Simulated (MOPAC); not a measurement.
**Single-point calculation of C₂H₆BFO**

- system: C₂H₆BFO, SMILES BC(F)OC
- method: PM7, closed shell, dispersion built in, COSMO solvent acetonitrile (MOPAC 23.2.5)

The run did not end well. The geometry comes from this level: GFN2-xTB.

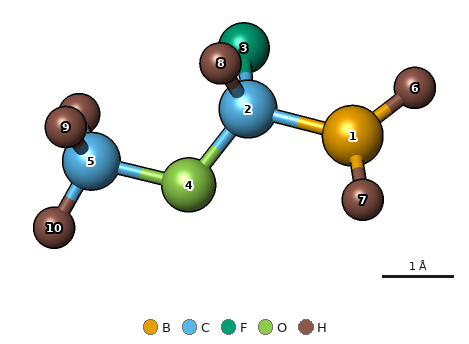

**Figure 1.** The structure as given in the input (ball-and-stick view, seen at a tilt; atoms are numbered from 1 in the order of the input). Bond lengths as drawn: B–C 1.58 Å, B–H 1.16 Å, C–F 1.40 Å, C–H 1.09 to 1.12 Å and C–O 1.38 to 1.42 Å.

**The input (input.mop)**
```
1SCF PL ITRY=3 EPS=35.7 PM7 AUX(PRECISION=9) THREADS=1
energy of C2H6BFO

B 0.622840 1 1.670430 1 -1.011310 1
C -0.153530 1 0.417700 1 -0.430830 1
F -0.866240 1 -0.299060 1 -1.404110 1
O 0.615820 1 -0.458730 1 0.300230 1
C -0.117730 1 -1.421310 1 1.036520 1
H 0.297980 1 2.105350 1 -2.039840 1
H 1.445830 1 2.153660 1 -0.347600 1
H -0.969240 1 0.848830 1 0.202370 1
H -0.782990 1 -0.933480 1 1.759000 1
H 0.617870 1 -2.025690 1 1.561890 1
H -0.710600 1 -2.057690 1 0.373680 1
```

Run on 1 thread of Intel Xeon @ 2.90GHz (Ice Lake), 192 GiB of memory available, shared host.

Run as:
```bash
mopac input.mop
```

**What the program printed**
```
MOPAC v23.2.5
PM7 CALCULATION RESULTS

 *  PM7        - The PM7 Hamiltonian to be used
 *  EPS=35.7   - USE COSMO IMPLICIT SOLVATION MODEL
 *  1SCF       - DO 1 SCF AND THEN STOP
 *  THREADS=1  - MULTI-THREADING NOT USED
 *  ITRY=      - DO A MAXIMUM OF     3 ITERATIONS FOR SCF
 *  AUX        - OUTPUT AUXILIARY INFORMATION
 *  PL         - MONITOR CONVERGENCE IN DENSITY MATRIX
1SCF PL ITRY=3 EPS=35.7 PM7 AUX(PRECISION=9) THREADS=1
 energy of C2H6BFO

   ATOM   CHEMICAL          X               Y               Z
  NUMBER   SYMBOL      (ANGSTROMS)     (ANGSTROMS)     (ANGSTROMS)

     1       B          0.62284000  *   1.67043000  *  -1.01131000  *
     2       C         -0.15353000  *   0.41770000  *  -0.43083000  *
     3       F         -0.86624000  *  -0.29906000  *  -1.40411000  *
     4       O          0.61582000  *  -0.45873000  *   0.30023000  *
     5       C         -0.11773000  *  -1.42131000  *   1.03652000  *
     6       H          0.29798000  *   2.10535000  *  -2.03984000  *
     7       H          1.44583000  *   2.15366000  *  -0.34760000  *
     8       H         -0.96924000  *   0.84883000  *   0.20237000  *
     9       H         -0.78299000  *  -0.93348000  *   1.75900000  *
    10       H          0.61787000  *  -2.02569000  *   1.56189000  *
    11       H         -0.71060000  *  -2.05769000  *   0.37368000  *

          CARTESIAN COORDINATES

    NO.       ATOM           X           Y           Z

     1         B          0.6228      1.6704     -1.0113
     2         C         -0.1535      0.4177     -0.4308
     3         F         -0.8662     -0.2991     -1.4041
     4         O          0.6158     -0.4587      0.3002
     5         C         -0.1177     -1.4213      1.0365
     6         H          0.2980      2.1054     -2.0398
     7         H          1.4458      2.1537     -0.3476
     8         H         -0.9692      0.8488      0.2024
     9         H         -0.7830     -0.9335      1.7590
    10         H          0.6179     -2.0257      1.5619
    11         H         -0.7106     -2.0577      0.3737

           Empirical Formula: C2 H6 O B F  =    11 atoms

      MOLECULAR POINT GROUP   :   C1

      RHF CALCULATION, NO. OF DOUBLY OCCUPIED LEVELS = 15

 ALL CONVERGERS ARE NOW FORCED ON
 SHIFT=10, PULAY ON, CAMP-KING ON
 AND ITERATION COUNTER RESET

 ITERATION   1 PLS= 0.100E+01 0.000E+00 ENERGY     3994.883908 DELTAE 3894.8839078
 ITERATION   2 PLS= 0.112E+01 0.000E+00 ENERGY       -7.252567 DELTAE-4002.1364746

          """""""""""""UNABLE TO ACHIEVE SELF-CONSISTENCE

          DELTAE=  -0.4002E+04     DELTAP=   0.8898E-01

 -------------------------------------------------------------------------------
 1SCF PL ITRY=3 EPS=35.7 PM7 AUX(PRECISION=9) THREADS=1
 energy of C2H6BFO

     A FAILURE HAS OCCURRED, TREAT RESULTS WITH CAUTION!!
      ++++----**** FAILED TO ACHIEVE SCF. ****----++++

                              PM7 CALCULATION

 FOR SOME REASON THE SCF CALCULATION FAILED.

 THE RESULTS WOULD BE MEANINGLESS, SO WILL NOT BE PRINTED.
 TRY TO FIND THE REASON FOR THE FAILURE BY USING 'PL'.

 CHECK YOUR GEOMETRY AND ALSO TRY USING SHIFT OR PULAY.

 CLOSED-SHELL ORGANIC MOLECULES SHOULD HAVE GOOD SCF CONVERGENCE,
 CHECK THEIR TOTAL CHARGE WITH THE 'LEWIS' KEYWORD,
 AND CHECK THEIR PROTONATION WITH THE 'ADD-H' KEYWORD.

   ATOM   CHEMICAL          X               Y               Z
  NUMBER   SYMBOL      (ANGSTROMS)     (ANGSTROMS)     (ANGSTROMS)

     1       B          0.62284000  *   1.67043000  *  -1.01131000  *
     2       C         -0.15353000  *   0.41770000  *  -0.43083000  *
     3       F         -0.86624000  *  -0.29906000  *  -1.40411000  *
     4       O          0.61582000  *  -0.45873000  *   0.30023000  *
     5       C         -0.11773000  *  -1.42131000  *   1.03652000  *
     6       H          0.29798000  *   2.10535000  *  -2.03984000  *
     7       H          1.44583000  *   2.15366000  *  -0.34760000  *
     8       H         -0.96924000  *   0.84883000  *   0.20237000  *
     9       H         -0.78299000  *  -0.93348000  *   1.75900000  *
    10       H          0.61787000  *  -2.02569000  *   1.56189000  *
    11       H         -0.71060000  *  -2.05769000  *   0.37368000  *

          THE SCF CALCULATION FAILED.

          UNABLE TO ACHIEVE SELF-CONSISTENCE

 *                                                                            *
 *     Error and normal termination messages reported in this calculation     *
 *                                                                            *
 * THE SCF CALCULATION FAILED.                                                *
 * UNABLE TO ACHIEVE SELF-CONSISTENCE                                         *
 * JOB ENDED NORMALLY                                                         *
 *                                                                            *

 TOTAL JOB TIME:             0.01 SECONDS

 == MOPAC DONE ==
```

**What the run reported**

| quantity | value |
| --- | --- |
| outcome | not converged |
| basis functions | 26 |
| peak memory | 0.11 GiB |

**What went wrong**

Some settings of this run were drawn to be unusual or wrong. The run did not converge. Its last values are not results. Notes on the run: THE SCF CALCULATION FAILED; UNABLE TO ACHIEVE SELF-CONSISTENCE; A FAILURE HAS OCCURRED, TREAT RESULTS WITH CAUTION!!.
